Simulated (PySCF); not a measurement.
**Energy and gradient calculation of AlHBrF**

System: AlHBrF, SMILES [F][AlH][Br].
Method: B3LYP/6-31G*, RKS (PySCF 2.14.0).

The geometry comes from this level: PBE0-D4/def2-TZVP.

Figures and captions count atoms from 1; PySCF's output counts them from 0.

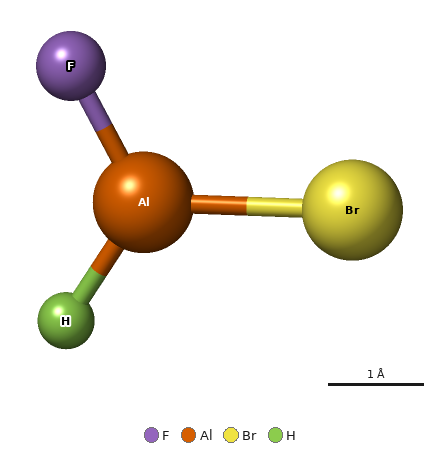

**Figure 1.** The structure (ball-and-stick view, seen at a tilt). Sticks mark near contacts. Bond lengths as drawn: Al–Br 2.24 Å, Al–F 1.64 Å and Al–H 1.56 Å.

**Input file (job.py)**
```python
import pyscf.grad
from pyscf import gto, dft

system = gto.M(
    atom='input.xyz',
    spin=0,
    basis='6-31g*',
    max_memory=1860,
    cart=True,
    verbose=3,
)

ks = dft.RKS(system, xc='b3lyp')
ks.conv_tol = 1e-10
ks.grids.level = 5
ks.kernel()
if not ks.converged:
    ks = ks.newton().run(ks.mo_coeff, ks.mo_occ)

energy = ks.e_tot
print('E(%s) = %.9f' % ('B3LYP', energy))
grad = ks.Gradients().kernel()
ks.analyze()
```

**File input.xyz**
```
4
AlBrFH
F      0.779100    -0.805100     1.280100
Al     0.132300     0.076200     0.056400
Br    -1.566600    -0.822700    -1.088000
H      0.710500     1.491300    -0.268800
```

Machine: 1 thread of Intel Xeon @ 2.50GHz (Skylake/Cascade Lake), 189 GiB of memory available, shared host.

Launch command:
```bash
OMP_NUM_THREADS=1 python job.py
```

**What the program printed**
```
converged SCF energy = -2916.89289973742
E(B3LYP) = -2916.892899737
--------------- RKS gradients ---------------
         x                y                z
0 F    -0.0029252939     0.0028391138    -0.0047850192
1 Al    -0.0010435621    -0.0033896769     0.0011347895
2 Br     0.0045089468     0.0019128260     0.0033406633
3 H    -0.0005204437    -0.0013464155     0.0003355245
----------------------------------------------
**** MO energy ****
MO #1   energy= -482.863519872182  occ= 2
MO #2   energy= -62.5228894701718  occ= 2
MO #3   energy= -56.3424264239707  occ= 2
MO #4   energy= -56.3411081476217  occ= 2
MO #5   energy= -56.3407527476837  occ= 2
MO #6   energy= -56.1054005009296  occ= 2
MO #7   energy= -24.6778189066882  occ= 2
MO #8   energy= -8.71023134775575  occ= 2
MO #9   energy= -6.53584688032737  occ= 2
MO #10  energy= -6.53053684458786  occ= 2
MO #11  energy= -6.52935451951189  occ= 2
MO #12  energy= -4.19223106605901  occ= 2
MO #13  energy= -2.74908580079779  occ= 2
MO #14  energy= -2.74431061782369  occ= 2
MO #15  energy= -2.74193673839218  occ= 2
MO #16  energy= -2.63046630550515  occ= 2
MO #17  energy= -2.62901025418316  occ= 2
MO #18  energy= -2.62808264553453  occ= 2
MO #19  energy= -2.62385497225779  occ= 2
MO #20  energy= -2.62380844202732  occ= 2
MO #21  energy= -1.15272998918537  occ= 2
MO #22  energy= -0.781120385600062 occ= 2
MO #23  energy= -0.476643102956058 occ= 2
MO #24  energy= -0.417461426491301 occ= 2
MO #25  energy= -0.414590892531113 occ= 2
MO #26  energy= -0.402653427115623 occ= 2
MO #27  energy= -0.34567869445867  occ= 2
MO #28  energy= -0.320006349003612 occ= 2
MO #29  energy= -0.311609039347109 occ= 2
MO #30  energy= -0.0505115770305727 occ= 0
MO #31  energy= -0.0274752666208418 occ= 0
MO #32  energy= 0.0276803965623608 occ= 0
MO #33  energy= 0.0923184724998719 occ= 0
MO #34  energy= 0.112902845566407  occ= 0
MO #35  energy= 0.165431876717567  occ= 0
MO #36  energy= 0.183024593828537  occ= 0
MO #37  energy= 0.237572381453813  occ= 0
MO #38  energy= 0.266085994930519  occ= 0
MO #39  energy= 0.338247298380327  occ= 0
MO #40  energy= 0.355450239928806  occ= 0
MO #41  energy= 0.362105708360811  occ= 0
MO #42  energy= 0.384007196924224  occ= 0
MO #43  energy= 0.465959471082013  occ= 0
MO #44  energy= 0.52657718261112   occ= 0
MO #45  energy= 0.554775135206654  occ= 0
MO #46  energy= 0.591839907219354  occ= 0
MO #47  energy= 0.604406611061081  occ= 0
MO #48  energy= 0.670812551674931  occ= 0
MO #49  energy= 0.738164664704283  occ= 0
MO #50  energy= 0.763791661440596  occ= 0
MO #51  energy= 1.02464282675285   occ= 0
MO #52  energy= 1.08654745504399   occ= 0
MO #53  energy= 1.25006628363343   occ= 0
MO #54  energy= 1.27812236027216   occ= 0
MO #55  energy= 1.33979680040819   occ= 0
MO #56  energy= 1.64091367934031   occ= 0
MO #57  energy= 1.8046836482656    occ= 0
MO #58  energy= 1.84850582162863   occ= 0
MO #59  energy= 1.87903333199065   occ= 0
MO #60  energy= 1.99487549162755   occ= 0
MO #61  energy= 2.0096913815655    occ= 0
MO #62  energy= 2.02481532332252   occ= 0
MO #63  energy= 2.57373458270318   occ= 0
MO #64  energy= 4.14419297422236   occ= 0
MO #65  energy= 4.70410165920581   occ= 0
MO #66  energy= 4.70597558228446   occ= 0
MO #67  energy= 4.73907774016043   occ= 0
MO #68  energy= 4.76579925156672   occ= 0
MO #69  energy= 4.91983454652858   occ= 0
MO #70  energy= 6.30214688354603   occ= 0
MO #71  energy= 90.3920963734605   occ= 0
 ** Mulliken atomic charges  **
charge of    0F =     -0.47530
charge of    1Al =      0.99053
charge of    2Br =     -0.38639
charge of    3H =     -0.12884
Dipole moment(X, Y, Z, Debye):  0.40897,  1.08695, -0.28473
```

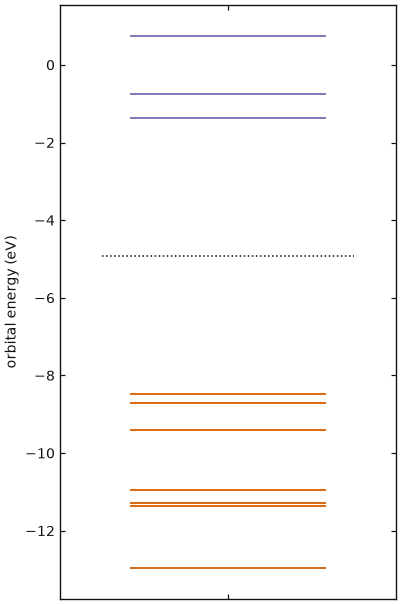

**Figure 2.** Orbital energies near the frontier; the dotted line parts filled from empty levels, and levels within 0.02 eV of each other stand side by side. Highest filled −8.48 eV, lowest empty −1.37 eV, 7.11 eV apart.

**Summary**

```json
{"quantity": "outcome", "value": "converged"}
{"quantity": "total energy", "value": "−2916.892900 hartree"}
{"quantity": "basis functions", "value": "71"}
{"quantity": "largest force", "value": "0.323 eV/Å"}
{"quantity": "HOMO", "value": "−8.48 eV"}
{"quantity": "LUMO", "value": "−1.37 eV"}
{"quantity": "dipole moment", "value": "1.20 D"}
{"quantity": "wall time", "value": "37 s"}
{"quantity": "peak memory", "value": "0.69 GiB"}
```
